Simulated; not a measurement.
## Geometry relaxation of C (part 1 of 2)

- system: C (2 atoms in the cell)
- method: DFT, PBE, PAW with the program's default frozen-core files, scalar-relativistic, no spin polarisation

The structure was built on a prototype by a generator; it need not be a known phase. It belongs to a series of runs on one base structure; here: bulk cell relaxed. Figures and captions count atoms from 1; the log counts them from 0 in places.

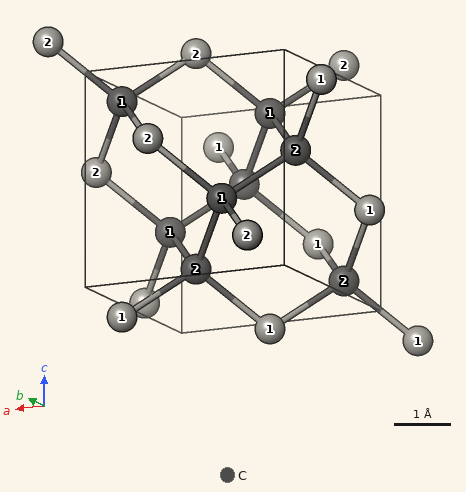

Figure 1. The structure as given in the input (ball-and-stick view of the cell 4 times as large as that of the calculation, set on its symmetry axes, seen at an oblique angle; neighbours outside the cell are drawn fainter; atoms are numbered from 1 in the order of the input). Near neighbours in the crystal (not all of them lie inside the picture): C has 4 C at 1.74 Å.

Input file:
```yaml
crystal:
  lattice:
    - [0.0, 2.0103628793, 2.0103628793]
    - [2.0103628793, 0.0, 2.0103628793]
    - [2.0103628793, 2.0103628793, 0.0]
  atoms:
    - { symbol: C, position: [-0.125, -0.125, -0.125] }
    - { symbol: C, position: [0.125, 0.125, 0.125] }
kpoints:
  mp_grid: { grid: [14, 14, 14] }
scf:
  occupations: { method: fermi_dirac, width: 0.02 }
hamiltonian:
  xc: pbe
  pseudopotentials: { kind: paw }
output:
  forces: true
  stress: true
relax:
  f_tol: 0.005
  max_steps: 40
  cell: {}
```

Run as:
```bash
dft run input.yaml --threads 2 --pin off --max-ram 4096MiB --backend cpu --events-out ev --progress --plain --runs-dir out
```

Output:
```
Engine: dft, x86_64-unknown-linux-gnu
Pseudopotentials: kind: paw
Pseudopotential: C, paw, valence charge 4, recommended cutoff 420 eV (normal), C.paw
Functional definition: PBE
  parameter kappa = 0.804
  parameter beta = 0.06672455060314922
  exchange = pbe_x(kappa = kappa, mu = beta*pi^2/3)
  correlation = pbe_c(beta = beta)
Crystal: 2 atoms, lattice volume = 16.250 Å³
Basis set: ecut = 420 eV, 331 PW (Γ), exchange–correlation on 40×40×40 points (8 copies of the dense FFT grid, shifted against one another)
Bands: 8, of which v1, the nominal top of the filled ones, is band 4 counted from 1 (3 counted from 0)
Symmetry: 48 space group operations
Space group: Fd-3m (ITA 227), of the structure as read, at distance tolerance 2.5e-5 Å
k-points: 104 of 2744
Non-local potential: C, projectors of the file, l = 0: 2, l = 1: 2, l = 2: 1
PAW form: soft (Blöchl's): semilocal exchange-correlation on the pseudo side does not see the compensation charge
PAW one-centre angular grid: C, 110 points (default); XC on 64 Gauss nodes
Initial density: superposition of atomic densities (neutral atoms: chi_scale 0, normalization atom), corrected by the library's trained network
Initial wavefunctions: pseudopotential atomic-orbital guess
Functional: x = pbe(κ = 0.804, μ = 0.2195149727645171), c = pbe(β = 0.06672455060314922)
SCF iter   1: F=—  HF=-500.045269 eV  |F-HF|=—  |Δ(HF+E_count)|=         —  Δρ=2.11e-3  dr2=2.15e-4  ethr=1.77e-3  ⟨swp⟩=4.4  Hψ=5167  notcnv=0
preconditioner: auto → none  [insulator: Δε(μ)=3.383 eV  Ē_g=14.856 eV  σ=0.020 eV  W_gap=1.00  n_scr=0 (ndim 8)  ℏωp=26.1 eV  f_vac=0.000  D(μ)=0.00/eV (n_scr^D=0)  ε∞_Penn≈4.1]
SCF iter   2: F=—  HF=-500.045151 eV  |F-HF|=—  |Δ(HF+E_count)|=   1.19e-4  Δρ=1.15e-3  dr2=6.94e-5  ethr=2.69e-6  ⟨swp⟩=2.6  Hψ=2059  notcnv=0
SCF iter   3: F=—  HF=-500.045217 eV  |F-HF|=—  |Δ(HF+E_count)|=   6.59e-5  Δρ=1.74e-4  dr2=3.13e-6  ethr=8.67e-7  ⟨swp⟩=2.8  Hψ=1271  notcnv=0
SCF iter   4: F=—  HF=-500.045216 eV  |F-HF|=—  |Δ(HF+E_count)|=   5.96e-7  Δρ=6.60e-5  dr2=4.99e-7  ethr=3.91e-8  ⟨swp⟩=1.0  Hψ=840  notcnv=0
iter 5 did not close the SCF: its close was put off for the readings that it lacked (scf_convergence_deferred on its scf_iter line)
SCF iter   5: F=-500.045216 eV  HF=-500.045216 eV  |F-HF|=1.39e-9  |Δ(HF+E_count)|=   1.21e-7  Δρ=3.29e-6  dr2=8.86e-10  ethr=6.24e-9  ⟨swp⟩=2.0  Hψ=1251  notcnv=0
SCF iter   6: F=-500.045216 eV  HF=-500.045216 eV  |F-HF|=9.83e-12  |Δ(HF+E_count)|=   1.57e-9  Δρ=1.01e-6  dr2=8.45e-11  ethr=1.11e-11  ⟨swp⟩=1.2  Hψ=2488  notcnv=0
SCF 1 converged in 6 iterations: F = -500.045216 eV  dr2 = 8.45e-11
  greatest PAW one-centre occupation: 0.611 electrons in one spin orbital (limit 2), on the C atom at site 1 (counted from 0), in its partial waves of l = 0
relax step   1: F+E_penalty+E_count = -500.04521586 eV  Δ(F+E_penalty+E_count) = +0.000e0 eV  max|allowed force component| = 9.252e-18 eV/Å  Δτ_max = 0.0000 Å  P = -77.327 GPa  Ω = 16.250 Å³  (6 SCF iters, dr2 threshold 1.00e-7 eV, accepted)
Crystal: 2 atoms, lattice volume = 13.987 Å³
Basis set: ecut = 420 eV, 283 PW (Γ), exchange–correlation on 40×40×40 points (8 copies of the dense FFT grid, shifted against one another)
Initial density: handed on by an earlier stage of this run
Initial wavefunctions: those handed on with the density
iter 1 solved again at ethr=1.00e-3 eV; its pass at ethr=3.10e-3 eV (dr2=8.03e-2 eV) is discarded
SCF iter   1: F=—  HF=-501.071939 eV  |F-HF|=—  |Δ(HF+E_count)|=         —  Δρ=2.51e-2  dr2=8.07e-2  ethr=1.00e-3  ⟨swp⟩=1.0  Hψ=6606  notcnv=0
preconditioner: auto → none  [insulator: Δε(μ)=3.807 eV  Ē_g=16.696 eV  σ=0.020 eV  W_gap=1.00  n_scr=0 (ndim 8)  ℏωp=28.1 eV  f_vac=0.000  D(μ)=0.00/eV (n_scr^D=0)  ε∞_Penn≈3.8]
SCF iter   2: F=—  HF=-501.048906 eV  |F-HF|=—  |Δ(HF+E_count)|=   2.30e-2  Δρ=1.04e-2  dr2=1.44e-2  ethr=1.00e-3  ⟨swp⟩=2.4  Hψ=1331  notcnv=0
SCF iter   3: F=—  HF=-501.045316 eV  |F-HF|=—  |Δ(HF+E_count)|=   3.59e-3  Δρ=8.14e-4  dr2=4.99e-5  ethr=1.81e-4  ⟨swp⟩=3.0  Hψ=1664  notcnv=0
SCF iter   4: F=—  HF=-501.045384 eV  |F-HF|=—  |Δ(HF+E_count)|=   6.88e-5  Δρ=8.83e-5  dr2=8.84e-7  ethr=6.24e-7  ⟨swp⟩=2.3  Hψ=1201  notcnv=0
iter 5 did not close the SCF: its close was put off for the readings that it lacked (scf_convergence_deferred on its scf_iter line)
SCF iter   5: F=-501.045384 eV  HF=-501.045384 eV  |F-HF|=1.32e-10  |Δ(HF+E_count)|=   2.86e-8  Δρ=8.41e-6  dr2=5.03e-9  ethr=1.10e-8  ⟨swp⟩=2.0  Hψ=1216  notcnv=0
SCF iter   6: F=-501.045384 eV  HF=-501.045384 eV  |F-HF|=9.44e-12  |Δ(HF+E_count)|=  7.10e-10  Δρ=2.67e-7  dr2=2.98e-12  ethr=6.29e-11  ⟨swp⟩=1.5  Hψ=2534  notcnv=0
SCF 2 converged in 6 iterations: F = -501.045384 eV  dr2 = 2.98e-12
  greatest PAW one-centre occupation: 0.618 electrons in one spin orbital (limit 2), on the C atom at site 1 (counted from 0), in its partial waves of l = 0
relax step   2: F+E_penalty+E_count = -501.04538440 eV  Δ(F+E_penalty+E_count) = -1.000e0 eV  max|allowed force component| = 2.220e-16 eV/Å  Δτ_max = 0.0000 Å  P = -59.731 GPa  Ω = 13.987 Å³  energy of the carried Pulay correction = +9.247e-3 eV  (6 SCF iters, dr2 threshold 2.00e-7 eV, accepted)
Crystal: 2 atoms, lattice volume = 11.945 Å³
Basis set: ecut = 420 eV, 259 PW (Γ), exchange–correlation on 40×40×40 points (8 copies of the dense FFT grid, shifted against one another)
iter 1 solved again at ethr=1.45e-3 eV; its pass at ethr=3.10e-3 eV (dr2=1.16e-1 eV) is discarded
SCF iter   1: F=—  HF=-501.628655 eV  |F-HF|=—  |Δ(HF+E_count)|=         —  Δρ=3.35e-2  dr2=1.16e-1  ethr=1.45e-3  ⟨swp⟩=1.0  Hψ=6908  notcnv=0
preconditioner: auto → none  [insulator: Δε(μ)=4.189 eV  Ē_g=18.864 eV  σ=0.020 eV  W_gap=1.00  n_scr=0 (ndim 8)  ℏωp=30.4 eV  f_vac=0.000  D(μ)=0.00/eV (n_scr^D=0)  ε∞_Penn≈3.6]
SCF iter   2: F=—  HF=-501.593795 eV  |F-HF|=—  |Δ(HF+E_count)|=   3.49e-2  Δρ=1.36e-2  dr2=1.99e-2  ethr=1.45e-3  ⟨swp⟩=2.4  Hψ=1350  notcnv=0
SCF iter   3: F=—  HF=-501.588378 eV  |F-HF|=—  |Δ(HF+E_count)|=   5.42e-3  Δρ=1.04e-3  dr2=6.73e-5  ethr=2.49e-4  ⟨swp⟩=3.0  Hψ=1661  notcnv=0
SCF iter   4: F=—  HF=-501.588467 eV  |F-HF|=—  |Δ(HF+E_count)|=   8.93e-5  Δρ=1.35e-4  dr2=1.87e-6  ethr=8.41e-7  ⟨swp⟩=2.3  Hψ=1239  notcnv=0
iter 5 did not close the SCF: its close was put off for the readings that it lacked (scf_convergence_deferred on its scf_iter line)
SCF iter   5: F=-501.588467 eV  HF=-501.588467 eV  |F-HF|=3.11e-9  |Δ(HF+E_count)|=   3.11e-7  Δρ=1.21e-5  dr2=1.08e-8  ethr=2.34e-8  ⟨swp⟩=2.0  Hψ=1241  notcnv=0
SCF iter   6: F=-501.588467 eV  HF=-501.588467 eV  |F-HF|=1.05e-11  |Δ(HF+E_count)|=   1.91e-9  Δρ=3.42e-7  dr2=2.86e-12  ethr=1.35e-10  ⟨swp⟩=1.0  Hψ=2524  notcnv=0
SCF 3 converged in 6 iterations: F = -501.588467 eV  dr2 = 2.86e-12
  greatest PAW one-centre occupation: 0.636 electrons in one spin orbital (limit 2), on the C atom at site 1 (counted from 0), in its partial waves of l = 0
relax step   3: F+E_penalty+E_count = -501.58846718 eV  Δ(F+E_penalty+E_count) = -5.431e-1 eV  max|allowed force component| = 2.776e-16 eV/Å  Δτ_max = 0.0000 Å  P = -18.066 GPa  Ω = 11.945 Å³  energy of the carried Pulay correction = +1.887e-2 eV  (6 SCF iters, dr2 threshold 2.00e-7 eV, accepted)
Crystal: 2 atoms, lattice volume = 11.236 Å³
Basis set: ecut = 420 eV, 229 PW (Γ), exchange–correlation on 40×40×40 points (8 copies of the dense FFT grid, shifted against one another)
iter 1 solved again at ethr=2.73e-4 eV; its pass at ethr=3.10e-3 eV (dr2=2.18e-2 eV) is discarded
SCF iter   1: F=—  HF=-501.626843 eV  |F-HF|=—  |Δ(HF+E_count)|=         —  Δρ=1.52e-2  dr2=2.21e-2  ethr=2.73e-4  ⟨swp⟩=1.0  Hψ=6764  notcnv=0
preconditioner: auto → none  [insulator: Δε(μ)=4.232 eV  Ē_g=19.764 eV  σ=0.020 eV  W_gap=1.00  n_scr=0 (ndim 8)  ℏωp=31.3 eV  f_vac=0.000  D(μ)=0.00/eV (n_scr^D=0)  ε∞_Penn≈3.5]
SCF iter   2: F=—  HF=-501.620519 eV  |F-HF|=—  |Δ(HF+E_count)|=   6.32e-3  Δρ=6.11e-3  dr2=3.73e-3  ethr=2.73e-4  ⟨swp⟩=2.1  Hψ=1277  notcnv=0
SCF iter   3: F=—  HF=-501.619511 eV  |F-HF|=—  |Δ(HF+E_count)|=   1.01e-3  Δρ=5.00e-4  dr2=1.67e-5  ethr=4.66e-5  ⟨swp⟩=3.0  Hψ=1664  notcnv=0
SCF iter   4: F=—  HF=-501.619529 eV  |F-HF|=—  |Δ(HF+E_count)|=   1.87e-5  Δρ=1.08e-4  dr2=1.13e-6  ethr=2.09e-7  ⟨swp⟩=2.2  Hψ=1231  notcnv=0
iter 5 did not close the SCF: its close was put off for the readings that it lacked (scf_convergence_deferred on its scf_iter line)
SCF iter   5: F=-501.619529 eV  HF=-501.619529 eV  |F-HF|=4.68e-9  |Δ(HF+E_count)|=   3.21e-7  Δρ=1.12e-5  dr2=1.14e-8  ethr=1.41e-8  ⟨swp⟩=2.0  Hψ=1248  notcnv=0
SCF iter   6: F=-501.619529 eV  HF=-501.619529 eV  |F-HF|=1.40e-11  |Δ(HF+E_count)|=   3.47e-9  Δρ=6.68e-7  dr2=3.93e-11  ethr=1.42e-10  ⟨swp⟩=1.0  Hψ=2496  notcnv=0
SCF 4 converged in 6 iterations: F = -501.619529 eV  dr2 = 3.93e-11
  greatest PAW one-centre occupation: 0.645 electrons in one spin orbital (limit 2), on the C atom at site 1 (counted from 0), in its partial waves of l = 0
relax step   4: F+E_penalty+E_count = -501.61952917 eV  Δ(F+E_penalty+E_count) = -3.106e-2 eV  max|allowed force component| = 1.156e-16 eV/Å  Δτ_max = 0.0000 Å  P = +6.915 GPa  Ω = 11.236 Å³  energy of the carried Pulay correction = +2.255e-2 eV  (6 SCF iters, dr2 threshold 2.00e-7 eV, accepted)
Crystal: 2 atoms, lattice volume = 11.412 Å³
iter 1 solved again at ethr=1.98e-5 eV; its pass at ethr=3.10e-3 eV (dr2=1.58e-3 eV) is discarded
SCF iter   1: F=—  HF=-501.622845 eV  |F-HF|=—  |Δ(HF+E_count)|=         —  Δρ=3.97e-3  dr2=1.55e-3  ethr=1.98e-5  ⟨swp⟩=1.0  Hψ=6451  notcnv=0
preconditioner: auto → none  [insulator: Δε(μ)=4.109 eV  Ē_g=19.542 eV  σ=0.020 eV  W_gap=1.00  n_scr=0 (ndim 8)  ℏωp=31.1 eV  f_vac=0.000  D(μ)=0.00/eV (n_scr^D=0)  ε∞_Penn≈3.5]
SCF iter   2: F=—  HF=-501.622430 eV  |F-HF|=—  |Δ(HF+E_count)|=   4.15e-4  Δρ=1.61e-3  dr2=2.68e-4  ethr=1.93e-5  ⟨swp⟩=2.0  Hψ=1233  notcnv=0
SCF iter   3: F=—  HF=-501.622362 eV  |F-HF|=—  |Δ(HF+E_count)|=   6.81e-5  Δρ=1.32e-4  dr2=1.21e-6  ethr=3.35e-6  ⟨swp⟩=2.0  Hψ=1248  notcnv=0
SCF iter   4: F=—  HF=-501.622363 eV  |F-HF|=—  |Δ(HF+E_count)|=   1.60e-6  Δρ=2.76e-5  dr2=7.44e-8  ethr=1.51e-8  ⟨swp⟩=2.2  Hψ=1228  notcnv=0
iter 5 did not close the SCF: its close was put off for the readings that it lacked (scf_convergence_deferred on its scf_iter line)
SCF iter   5: F=-501.622363 eV  HF=-501.622363 eV  |F-HF|=2.26e-10  |Δ(HF+E_count)|=   2.31e-8  Δρ=2.52e-6  dr2=5.59e-10  ethr=9.30e-10  ⟨swp⟩=2.0  Hψ=1248  notcnv=0
SCF iter   6: F=-501.622363 eV  HF=-501.622363 eV  |F-HF|=8.53e-13  |Δ(HF+E_count)|=  1.80e-10  Δρ=1.66e-7  dr2=2.40e-12  ethr=6.99e-12  ⟨swp⟩=1.0  Hψ=2500  notcnv=0
SCF 5 converged in 6 iterations: F = -501.622363 eV  dr2 = 2.40e-12
  greatest PAW one-centre occupation: 0.643 electrons in one spin orbital (limit 2), on the C atom at site 1 (counted from 0), in its partial waves of l = 0
relax step   5: F+E_penalty+E_count = -501.62236343 eV  Δ(F+E_penalty+E_count) = -2.834e-3 eV  max|allowed force component| = 3.146e-16 eV/Å  Δτ_max = 0.0000 Å  P = +0.016 GPa  Ω = 11.412 Å³  energy of the carried Pulay correction = +2.162e-2 eV  (6 SCF iters, dr2 threshold 2.00e-7 eV, accepted)
Basis set: ecut = 420 eV, 229 PW (Γ), exchange–correlation on 36×36×36 points (8 copies of the dense FFT grid, shifted against one another)
Initial wavefunctions: pseudopotential atomic-orbital guess (no wavefunctions were taken with the density)
iter 1 solved again at ethr=2.52e-7 eV; its pass at ethr=3.10e-3 eV (dr2=2.01e-5 eV) is discarded
SCF iter   1: F=—  HF=-501.615686 eV  |F-HF|=—  |Δ(HF+E_count)|=         —  Δρ=1.06e-3  dr2=1.67e-5  ethr=2.52e-7  ⟨swp⟩=2.1  Hψ=7584  notcnv=0
preconditioner: auto → none  [insulator: Δε(μ)=4.123 eV  Ē_g=19.543 eV  σ=0.020 eV  W_gap=1.00  n_scr=0 (ndim 8)  ℏωp=31.1 eV  f_vac=0.000  D(μ)=0.00/eV (n_scr^D=0)  ε∞_Penn≈3.5]
SCF iter   2: F=—  HF=-501.615713 eV  |F-HF|=—  |Δ(HF+E_count)|=   2.75e-5  Δρ=5.31e-4  dr2=3.86e-6  ethr=2.09e-7  ⟨swp⟩=2.0  Hψ=1170  notcnv=0
SCF iter   3: F=—  HF=-501.615724 eV  |F-HF|=—  |Δ(HF+E_count)|=   1.04e-5  Δρ=2.38e-5  dr2=1.10e-8  ethr=4.83e-8  ⟨swp⟩=2.3  Hψ=1216  notcnv=0
SCF iter   4: F=—  HF=-501.615725 eV  |F-HF|=—  |Δ(HF+E_count)|=   9.08e-7  Δρ=1.04e-6  dr2=2.31e-11  ethr=1.38e-10  ⟨swp⟩=2.2  Hψ=1240  notcnv=0
iter 5 did not close the SCF: its close was put off for the readings that it lacked (scf_convergence_deferred on its scf_iter line)
SCF iter   5: F=-501.615725 eV  HF=-501.615725 eV  |F-HF|=9.09e-13  |Δ(HF+E_count)|=  8.44e-11  Δρ=7.77e-8  dr2=1.48e-13  ethr=1.00e-12  ⟨swp⟩=2.4  Hψ=1195  notcnv=0
SCF iter   6: F=-501.615725 eV  HF=-501.615725 eV  |F-HF|=3.41e-13  |Δ(HF+E_count)|=  1.25e-12  Δρ=3.82e-9  dr2=5.53e-16  ethr=1.00e-12  ⟨swp⟩=3.0  Hψ=2906  notcnv=0
SCF 6 converged in 6 iterations: F = -501.615725 eV  dr2 = 5.53e-16
```

Timing: the run behind this (2 atoms in its input) took 2.9 s of wall time on 2 threads of Intel Xeon Platinum 8488C (Sapphire Rapids), with a peak memory of 0.32 GiB. The host was shared, so the time is rough. The program was a development build.
